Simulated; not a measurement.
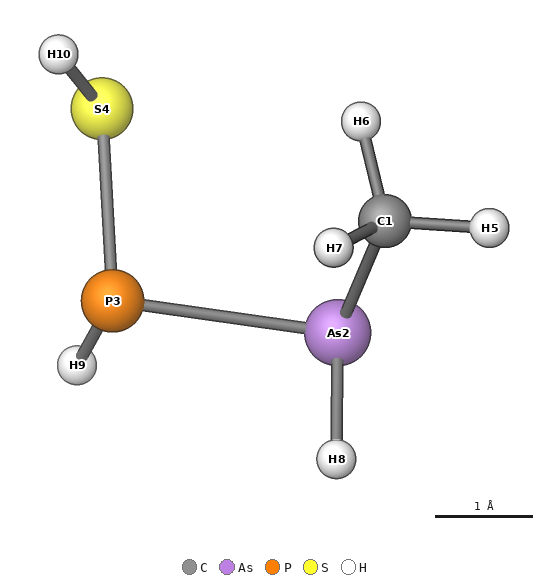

Figure 1. The input geometry (ball-and-stick view, seen at a tilt; atoms are numbered from 1 in the order of the input). Bond lengths as drawn: As–C 1.99 Å, As–H 1.54 Å, As–P 2.38 Å, C–H 1.10 Å, H–P 1.43 Å, H–S 1.35 Å and P–S 2.17 Å.

# CH₆AsPS: nudged elastic band

System: CH₆AsPS.
Method: RKS B3LYP-D4/def2-SVP.

It belongs to a series of runs on one base structure; here: band between the two ends. Figures and captions count atoms from 1; the log counts them from 0 in places.

**Log**
```
Engine: dft, x86_64-unknown-linux-gnu
Functional definition: B3LYP
  parameter a0 = 0.2
  parameter ax = 0.72
  parameter ac = 0.81
  exchange = (1 - a0 - ax)*slater_x + ax*b88_x + a0*exact_x
  correlation = (1 - ac)*vwn_rpa_c + ac*lyp_c
1172 factors; integrals over basis functions are off by at most 3.5e-4 eV
mean field evaluation 1: about -82083.4959 eV, gradient 4.4e1 eV
mean field evaluation 2: about -82079.1306 eV, gradient 5.7e1 eV
mean field evaluation 4: about -82088.2586 eV, gradient 1.8e0 eV
mean field evaluation 8: about -82088.2805 eV, gradient 1.7e-1 eV
mean field evaluation 16: about -82088.2806 eV, gradient 3.5e-5 eV
mean field -82088.28060343 eV, -3016.6886707412 hartree, gradient 3.5e-5 eV, S^2 0.000000; 0 other end points of the search recorded, 0 dependent functions left out
the calculation of the forces begins
reference -82088.28084337 eV, -3016.6886795585 hartree; 38, 38 occupied and 74, 74 virtual orbitals, 1172 factors
1169 factors; integrals over basis functions are off by at most 1.0e-3 eV
mean field evaluation 32: about -82087.2735 eV, gradient 4.5e-5 eV
mean field -82087.27345100 eV, -3016.6516585720 hartree, gradient 5.1e-5 eV, S^2 0.000000; 0 other end points of the search recorded, 0 dependent functions left out
[... from here on the field's lines of each further geometry are left out, up to the last ...]
NEB iter   1: max|band force component| = 1.711e1 eV/Å  barrier→ = 7.0962 eV  barrier← = 6.0853 eV  Δτ_max = 0.1995 Å  (250 SCF iters)
NEB iter   2: max|band force component| = 5.798e0 eV/Å  barrier→ = 2.5449 eV  barrier← = 1.5340 eV  Δτ_max = 0.2000 Å  (215 SCF iters)
NEB iter   3: max|band force component| = 2.651e0 eV/Å  barrier→ = 2.0509 eV  barrier← = 1.0400 eV  Δτ_max = 0.2000 Å  (206 SCF iters)
NEB iter   4: max|band force component| = 1.112e0 eV/Å  barrier→ = 2.1972 eV  barrier← = 1.1863 eV  Δτ_max = 0.2000 Å  (208 SCF iters)
NEB iter   5: max|band force component| = 8.825e-1 eV/Å  barrier→ = 2.0908 eV  barrier← = 1.0799 eV  Δτ_max = 0.1989 Å  (215 SCF iters)
NEB iter   6: max|band force component| = 1.055e0 eV/Å  barrier→ = 1.9053 eV  barrier← = 0.8944 eV  Δτ_max = 0.1009 Å  (212 SCF iters)
NEB iter   7: max|band force component| = 7.360e-1 eV/Å  barrier→ = 1.8032 eV  barrier← = 0.7923 eV  Δτ_max = 0.0995 Å  (206 SCF iters)
NEB iter   8: max|band force component| = 9.590e-1 eV/Å  barrier→ = 1.8123 eV  barrier← = 0.8014 eV  CI = image 4  Δτ_max = 0.1923 Å  (203 SCF iters)
NEB iter   9: max|band force component| = 7.536e-1 eV/Å  barrier→ = 2.0010 eV  barrier← = 0.9901 eV  CI = image 4  Δτ_max = 0.1951 Å  (205 SCF iters)
NEB iter  10: max|band force component| = 7.404e-1 eV/Å  barrier→ = 2.0657 eV  barrier← = 1.0548 eV  CI = image 4  Δτ_max = 0.0602 Å  (206 SCF iters)
NEB iter  11: max|band force component| = 2.448e-1 eV/Å  barrier→ = 2.0562 eV  barrier← = 1.0453 eV  CI = image 4  Δτ_max = 0.0619 Å  (181 SCF iters)
NEB iter  12: max|band force component| = 9.448e-2 eV/Å  barrier→ = 2.0528 eV  barrier← = 1.0419 eV  CI = image 4  Δτ_max = 0.0484 Å  (192 SCF iters)
NEB iter  13: max|band force component| = 6.949e-2 eV/Å  barrier→ = 2.0517 eV  barrier← = 1.0408 eV  CI = image 4  Δτ_max = 0.0429 Å  (195 SCF iters)
NEB iter  14: max|band force component| = 6.740e-2 eV/Å  barrier→ = 2.0516 eV  barrier← = 1.0406 eV  CI = image 4  Δτ_max = 0.0097 Å  (183 SCF iters)
the calculation of the forces begins
reference -82087.25907953 eV, -3016.6511304302 hartree; 38, 38 occupied and 74, 74 virtual orbitals, 1171 factors
1173 factors; integrals over basis functions are off by at most 8.2e-4 eV
mean field -82086.25312446 eV, -3016.6141622630 hartree, gradient 1.8e-5 eV, S^2 0.000000; 1 other end points of the search recorded, 0 dependent functions left out
the calculation of the forces begins
reference -82086.25336565 eV, -3016.6141711267 hartree; 38, 38 occupied and 74, 74 virtual orbitals, 1173 factors
NEB iter  15: max|band force component| = 3.700e-2 eV/Å  barrier→ = 2.0513 eV  barrier← = 1.0404 eV  CI = image 4  Δτ_max = 0.0000 Å  (366 SCF iters)
```

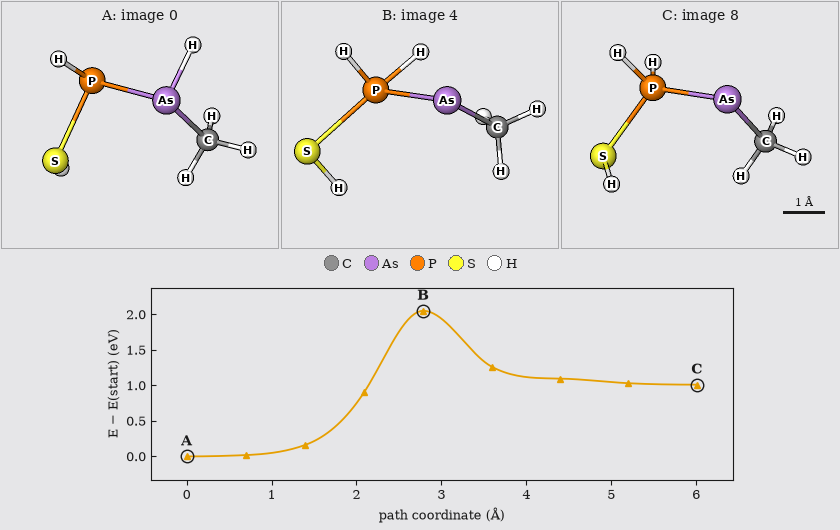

Figure 2. Images of the last band (counted from 0; ball-and-stick, seen at a tilt) above the energy along the path; the line is a cubic interpolation that uses the forces. The highest image is number 4, 2.051 eV above the start and 1.040 eV above the end (the climbing image); the end lies 1.011 eV above the start. The path is 6.01 Å long. The band converged in 15 iterations.

```
Total energy: -82086.70357295 eV, -3016.6307159397 hartree
Atom 0 at    -1.158115    -0.310960    -1.327908 Å, force    -0.002703     0.007191    -0.000472 eV/Å
Atom 1 at    -1.401689    -0.174562     0.649063 Å, force     0.002079     0.001332    -0.005531 eV/Å
Atom 2 at     0.818091    -0.196384     1.092523 Å, force     0.004022     0.024908     0.018623 eV/Å
Atom 3 at     2.025227     1.679154     1.531668 Å, force    -0.000770    -0.005992    -0.010304 eV/Å
Atom 4 at    -1.928710    -0.991814    -1.721013 Å, force     0.002128    -0.000037    -0.004708 eV/Å
Atom 5 at    -1.308564     0.679542    -1.783019 Å, force    -0.001023    -0.005176    -0.001942 eV/Å
Atom 6 at    -0.161815    -0.687010    -1.610913 Å, force    -0.006689    -0.000062     0.001164 eV/Å
Atom 7 at     0.375560    -1.492823     0.497825 Å, force     0.000006    -0.019736    -0.004289 eV/Å
Atom 8 at     0.847838    -0.647147     2.430834 Å, force     0.004139    -0.002054     0.000317 eV/Å
Atom 9 at     1.975378     2.090904     0.243939 Å, force    -0.001189    -0.000373     0.007142 eV/Å
Dipole moment:    -0.096875    -0.200714    -0.279687 e Å
this run last wrote the band of iteration 15 to [file]
```

**The last band as extended XYZ (Å, eV, eV/Å)**
```
10
Properties=species:S:1:pos:R:3:forces:R:3 image=0 energy=-82088.75465
C    -0.9230   -0.2303   -1.2289   -0.0015  -0.0006   0.0009
As   -1.0406   -0.6633    0.7101    0.0038   0.0005  -0.0040
P     1.2687   -0.2337    1.0993   -0.0067   0.0073   0.0029
S     1.1543    1.9335    1.0815    0.0100  -0.0042  -0.0111
H    -1.8844   -0.4705   -1.7060    0.0001  -0.0005  -0.0004
H    -0.7456    0.8517   -1.3122    0.0005  -0.0005  -0.0011
H    -0.1140   -0.7772   -1.7325   -0.0011   0.0005   0.0010
H    -0.7996   -2.1727    0.5418    0.0001   0.0004   0.0010
H     1.1715   -0.3547    2.5202    0.0030  -0.0025  -0.0002
H     1.9958    2.0662    0.0297   -0.0083  -0.0004   0.0109
10
Properties=species:S:1:pos:R:3:forces:R:3 image=1 energy=-82088.73577
C    -0.9876   -0.2890   -1.3035   -0.0033  -0.0115   0.0319
As   -1.0483   -0.4953    0.6775    0.0035  -0.0182  -0.0075
P     1.2808   -0.1811    1.0223   -0.0030  -0.0011   0.0054
S     1.3081    1.9704    1.2808   -0.0283   0.0024  -0.0305
H    -1.8881   -0.7579   -1.7279    0.0022   0.0270  -0.0029
H    -1.0039    0.7847   -1.5389    0.0240   0.0058   0.0085
H    -0.0933   -0.7511   -1.7432    0.0049  -0.0033  -0.0060
H    -0.8530   -2.0207    0.6635   -0.0186  -0.0061  -0.0015
H     1.2015   -0.4870    2.4167    0.0159  -0.0016   0.0025
H     2.1670    2.1760    0.2558    0.0027   0.0065  -0.0001
10
Properties=species:S:1:pos:R:3:forces:R:3 image=2 energy=-82088.59441
C    -1.0673   -0.3119   -1.3565    0.0261   0.0070   0.0347
As   -1.0830   -0.3724    0.6363    0.0911  -0.0166  -0.0095
P     1.2492   -0.1486    1.0297    0.1212  -0.0097  -0.0175
S     1.6814    1.9065    1.5247   -0.1770   0.0769  -0.0410
H    -1.8835   -0.9556   -1.7200    0.0246   0.0299   0.0045
H    -1.2534    0.7147   -1.7036    0.0337   0.0104   0.0381
H    -0.1113   -0.6757   -1.7546    0.0265   0.0093  -0.0769
H    -0.6311   -1.8398    0.6764   -0.3486  -0.1823   0.0623
H     1.0394   -0.5393    2.3895    0.1297   0.0169  -0.0169
H     2.1428    2.1709    0.2811    0.0727   0.0581   0.0224
10
Properties=species:S:1:pos:R:3:forces:R:3 image=3 energy=-82087.85333
C    -1.1321   -0.3073   -1.3489    0.0607   0.0171  -0.0529
As   -1.2076   -0.3614    0.6383    0.5522  -0.5728  -0.0179
P     1.0933   -0.1390    1.0593    0.8055   0.1625  -0.1029
S     1.9298    1.7885    1.5670   -0.2946   0.3235   0.1104
H    -1.9201   -0.9782   -1.7255    0.0331   0.0295  -0.0139
H    -1.3010    0.6980   -1.7596   -0.0154   0.0523   0.0989
H    -0.1500   -0.6808   -1.6662    0.0272   0.0488  -0.1688
H    -0.1537   -1.5842    0.5796   -1.4525  -0.2687   0.1938
H     0.8762   -0.5810    2.4051    0.1277   0.1485  -0.0955
H     2.0483    2.0944    0.2538    0.1562   0.0594   0.0488
10
Properties=species:S:1:pos:R:3:forces:R:3 image=4 energy=-82086.70333
C    -1.1581   -0.3110   -1.3279   -0.0027   0.0072  -0.0005
As   -1.4017   -0.1746    0.6491    0.0021   0.0013  -0.0055
P     0.8181   -0.1964    1.0925    0.0040   0.0249   0.0186
S     2.0252    1.6792    1.5317   -0.0008  -0.0060  -0.0103
H    -1.9287   -0.9918   -1.7210    0.0021   0.0000  -0.0047
H    -1.3086    0.6795   -1.7830   -0.0010  -0.0052  -0.0019
H    -0.1618   -0.6870   -1.6109   -0.0067  -0.0001   0.0012
H     0.3756   -1.4928    0.4978    0.0000  -0.0197  -0.0043
H     0.8478   -0.6471    2.4308    0.0041  -0.0021   0.0003
H     1.9754    2.0909    0.2439   -0.0012  -0.0004   0.0071
10
Properties=species:S:1:pos:R:3:forces:R:3 image=5 energy=-82087.48928
C    -1.2007   -0.2633   -1.3147   -0.0346   0.0248   0.0135
As   -1.5684   -0.0005    0.6524   -0.1821   0.1604  -0.0101
P     0.5591   -0.2065    1.1872   -0.2876   0.0127   0.1144
S     2.1293    1.3775    1.4208    0.0672  -0.2786  -0.1426
H    -1.9718   -0.9444   -1.7066   -0.0183   0.0094   0.0110
H    -1.2900    0.7019   -1.8317    0.0125  -0.0104  -0.0648
H    -0.2134   -0.6966   -1.5466   -0.0400  -0.0195   0.0745
H     0.9532   -1.3233    0.4138    0.6758   0.2001  -0.0874
H     0.7744   -0.6825    2.4974   -0.0798  -0.0155   0.0812
H     1.9114    1.9866    0.2308   -0.1129  -0.0834   0.0103
10
Properties=species:S:1:pos:R:3:forces:R:3 image=6 energy=-82087.65805
C    -1.1798   -0.2156   -1.3289    0.0075  -0.0052  -0.0063
As   -1.5308    0.0177    0.6398    0.0004   0.0002   0.0017
P     0.5816   -0.2760    1.2133    0.0048  -0.0036   0.0042
S     2.1907    1.2425    1.2064    0.0010  -0.0051  -0.0088
H    -2.1142   -0.6129   -1.7546   -0.0063   0.0146  -0.0013
H    -0.9519    0.7377   -1.8265    0.0093   0.0003   0.0011
H    -0.3790   -0.9407   -1.5415   -0.0084  -0.0070   0.0030
H     1.2332   -1.3370    0.5301    0.0113  -0.0010   0.0041
H     0.6925   -0.6720    2.5654   -0.0042  -0.0006   0.0023
H     1.5408    2.0053    0.2994   -0.0155   0.0074  -0.0001
10
Properties=species:S:1:pos:R:3:forces:R:3 image=7 energy=-82087.72347
C    -1.1711   -0.2002   -1.3500    0.0057  -0.0020   0.0014
As   -1.5054   -0.0249    0.6259   -0.0016  -0.0060  -0.0056
P     0.6019   -0.3259    1.1884    0.0084  -0.0053  -0.0024
S     2.2242    1.0701    0.7152   -0.0012  -0.0108  -0.0477
H    -2.1496   -0.4191   -1.8038   -0.0041   0.0173  -0.0049
H    -0.7845    0.7322   -1.7852    0.0135  -0.0025   0.0029
H    -0.4903   -1.0291   -1.5953   -0.0109  -0.0103  -0.0038
H     1.3021   -1.4702    0.7131    0.0090  -0.0107   0.0170
H     0.6649   -0.5194    2.5896   -0.0022   0.0164   0.0021
H     1.3910    2.1353    0.7051   -0.0167   0.0138   0.0410
10
Properties=species:S:1:pos:R:3:forces:R:3 image=8 energy=-82087.74374
C    -1.1615   -0.2259   -1.3411    0.0014   0.0018  -0.0049
As   -1.5047   -0.1397    0.6391   -0.0018  -0.0021   0.0025
P     0.6188   -0.3460    1.1790    0.0013  -0.0001  -0.0152
S     2.1214    1.1235    0.5798    0.0007   0.0007   0.0008
H    -2.1172    0.0206   -1.8280    0.0064  -0.0006   0.0031
H    -0.4129    0.5159   -1.6557   -0.0039  -0.0044   0.0019
H    -0.8508   -1.2286   -1.6709   -0.0022   0.0050   0.0021
H     1.4057   -1.4553    0.7516   -0.0004  -0.0015   0.0036
H     0.7140   -0.4758    2.5859   -0.0012  -0.0008   0.0069
H     1.2705    2.1602    0.7634   -0.0004   0.0021  -0.0008
```

This output came from the following input.

**Input file**
```yaml
crystal:
  periodic: [false, false, false]
  atoms:
    - { symbol: C, position_ang: [-0.922952, -0.230327, -1.22887] }
    - { symbol: As, position_ang: [-1.040591, -0.663285, 0.710145] }
    - { symbol: P, position_ang: [1.268747, -0.23369, 1.099257] }
    - { symbol: S, position_ang: [1.154255, 1.933458, 1.08145] }
    - { symbol: H, position_ang: [-1.884375, -0.470479, -1.705954] }
    - { symbol: H, position_ang: [-0.745561, 0.851663, -1.312232] }
    - { symbol: H, position_ang: [-0.114045, -0.7772, -1.732502] }
    - { symbol: H, position_ang: [-0.799618, -2.17269, 0.541827] }
    - { symbol: H, position_ang: [1.171516, -0.354701, 2.520199] }
    - { symbol: H, position_ang: [1.995825, 2.066151, 0.029679] }
basis:
  gaussian: { orbitals: def2-SVP }
hamiltonian:
  xc: b3lyp
  dispersion: d4
neb:
  order_check: false
  images: 7
  f_tol: 0.05
  max_iterations: 47
  final_atoms:
    - { symbol: C, position_ang: [-1.1614556, -0.22591508, -1.3410986] }
    - { symbol: As, position_ang: [-1.50474586, -0.13968136, 0.63909069] }
    - { symbol: P, position_ang: [0.61875328, -0.3460076, 1.17896868] }
    - { symbol: S, position_ang: [2.12137552, 1.12351215, 0.5797529] }
    - { symbol: H, position_ang: [-2.1172461, 0.02055688, -1.82802806] }
    - { symbol: H, position_ang: [-0.41288091, 0.51592623, -1.65568057] }
    - { symbol: H, position_ang: [-0.85077387, -1.2285606, -1.6708836] }
    - { symbol: H, position_ang: [1.40566798, -1.45534455, 0.75161178] }
    - { symbol: H, position_ang: [0.71396002, -0.4757797, 2.5858867] }
    - { symbol: H, position_ang: [1.27054656, 2.16019362, 0.76337908] }
  initial_path:
    images:
      - { positions_ang: [[-0.922952, -0.230327, -1.22887], [-1.040591, -0.663285, 0.710145], [1.268747, -0.23369, 1.099257], [1.154255, 1.933458, 1.08145], [-1.884375, -0.470479, -1.705954], [-0.745561, 0.851663, -1.312232], [-0.114045, -0.7772, -1.732502], [-0.799618, -2.17269, 0.541827], [1.171516, -0.354701, 2.520199], [1.995825, 2.066151, 0.029679]] }
      - { positions_ang: [[-0.91872416, -0.23775516, -1.22364866], [-1.06855727, -0.57282978, 0.71618887], [1.22769309, -0.27823542, 1.09008535], [1.2263439, 1.88098443, 1.12734156], [-1.89796526, -0.44491942, -1.70835674], [-0.69668417, 0.83848597, -1.36273723], [-0.14272514, -0.83397618, -1.69101482], [-0.60543777, -2.01016214, 0.53111256], [1.13257081, -0.4194187, 2.52759746], [1.82668698, 2.02672641, -0.00356934]] }
      - { positions_ang: [[-0.91449632, -0.24518332, -1.21842733], [-1.09652355, -0.48237456, 0.72223274], [1.18663917, -0.32278083, 1.0809137], [1.2984328, 1.82851085, 1.17323311], [-1.91155551, -0.41935984, -1.71075948], [-0.64780734, 0.82530894, -1.41324246], [-0.17140529, -0.89075237, -1.64952765], [-0.41125754, -1.84763427, 0.52039813], [1.09362561, -0.48413641, 2.53499592], [1.65754896, 1.98730181, -0.03681769]] }
      - { positions_ang: [[-0.91026848, -0.25261149, -1.21320599], [-1.12448982, -0.39191934, 0.72827661], [1.14558526, -0.36732625, 1.07174204], [1.3705217, 1.77603728, 1.21912467], [-1.92514577, -0.39380027, -1.71316222], [-0.59893051, 0.81213191, -1.46374769], [-0.20008543, -0.94752855, -1.60804047], [-0.21707731, -1.68510641, 0.50968369], [1.05468042, -0.54885411, 2.54239437], [1.48841094, 1.94787722, -0.07006603]] }
      - { positions_ang: [[-0.90604064, -0.26003965, -1.20798465], [-1.15245609, -0.30146412, 0.73432049], [1.10453135, -0.41187167, 1.06257039], [1.44261061, 1.7235637, 1.26501623], [-1.93873603, -0.36824069, -1.71556496], [-0.55005368, 0.79895488, -1.51425291], [-0.22876557, -1.00430473, -1.5665533], [-0.02289708, -1.52257854, 0.49896926], [1.01573523, -0.61357181, 2.54979283], [1.31927292, 1.90845263, -0.10331437]] }
      - { positions_ang: [[-0.96989438, -0.2515085, -1.24126314], [-1.24052854, -0.26101843, 0.71051304], [0.98308683, -0.39540565, 1.09166996], [1.61230183, 1.57355081, 1.0937004], [-1.98336355, -0.2710413, -1.74368073], [-0.51576049, 0.72819771, -1.54960983], [-0.38426765, -1.0603687, -1.59263587], [0.33424418, -1.50577004, 0.56212989], [0.94029143, -0.57912378, 2.5588163], [1.30709133, 1.97138788, 0.11335899]] }
      - { positions_ang: [[-1.03374812, -0.24297736, -1.27454163], [-1.32860098, -0.22057274, 0.68670559], [0.86164231, -0.37893964, 1.12076953], [1.78199306, 1.42353793, 0.92238457], [-2.02799106, -0.1738419, -1.77179651], [-0.4814673, 0.65744055, -1.58496674], [-0.53976972, -1.11643266, -1.61871845], [0.69138545, -1.48896154, 0.62529052], [0.86484762, -0.54467575, 2.56783977], [1.29490974, 2.03432313, 0.33003235]] }
      - { positions_ang: [[-1.09760186, -0.23444622, -1.30782011], [-1.41667342, -0.18012705, 0.66289814], [0.7401978, -0.36247362, 1.14986911], [1.95168429, 1.27352504, 0.75106873], [-2.07261858, -0.07664251, -1.79991228], [-0.4471741, 0.58668339, -1.62032365], [-0.6952718, -1.17249663, -1.64480103], [1.04852671, -1.47215305, 0.68845115], [0.78940382, -0.51022773, 2.57686323], [1.28272815, 2.09725838, 0.54670572]] }
      - { positions_ang: [[-1.1614556, -0.22591508, -1.3410986], [-1.50474586, -0.13968136, 0.63909069], [0.61875328, -0.3460076, 1.17896868], [2.12137552, 1.12351215, 0.5797529], [-2.1172461, 0.02055688, -1.82802806], [-0.41288091, 0.51592623, -1.65568057], [-0.85077387, -1.2285606, -1.6708836], [1.40566798, -1.45534455, 0.75161178], [0.71396002, -0.4757797, 2.5858867], [1.27054656, 2.16019362, 0.76337908]] }
```

Launch command:
```bash
dft run input.yaml --threads 2 --pin off --max-ram 3072MiB --backend cpu --events-out ev --progress --plain --runs-dir out
```

**Key numbers**

| quantity | value |
| --- | --- |
| outcome | converged |
| highest image above the start | 2.051 eV |
| highest image above the end | 1.040 eV |
| hardware | 2 threads of Intel Xeon @ 2.50GHz (Skylake/Cascade Lake), 16 GiB of memory available, shared host |
| wall time | 6.9 min (CPU time 13 min) |
| peak memory | 0.31 GiB |

**Notes**

Whether the highest image is a saddle point, and of what order, was not checked.
